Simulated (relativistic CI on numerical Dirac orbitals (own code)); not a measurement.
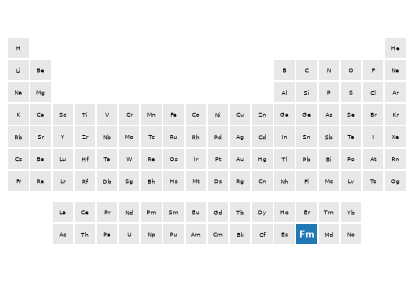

**Figure 1.** The place of fermium in the periodic table.

Fm³⁺: relativistic CI calculation

System: Fm³⁺.
Method: Dirac-Coulomb-Breit CI, KLI orbitals optimised for each configuration, model QED (radiative potential, 1s self-energy scaled to tabulated hydrogen-like ionisation energies), numerical settings as typed (relativistic CI on numerical Dirac orbitals, in-house).

Input file:
```
atom Fm  Z=100  charge=3  electrons=97
nucleus A=257  rms_radius_fm=5.8852
hamiltonian dirac-coulomb  breit=on  qed=on  c_scale=1
orbitals kli  potential=per-configuration
slater_scale 1
correlation none
mixing on
grid step=0.0125 r_max=64.9
scf mixing=0.4 start=green max_iterations=60 tolerance=2e-08 node_fill=0.05
configurations
  [Xe] 4f14 5d10 5f11 6s2 2d6
end
```

Launched within a batch (the task file carries these settings):
```bash
python <driver script> task.json out
```

The program writes its results to a structured record and prints no log; tables and figures of this report are taken from that record.

Outcome:

```
quantity                      value
 outcome     refused by the program
hardware  1 CPU thread, shared host
```

What went wrong:

One thing in this input was made wrong on purpose: configuration. The program refused the input; the driver noted: configuration [Xe] 4f14 5d10 5f11 6s2 2d6: l must be smaller than n.
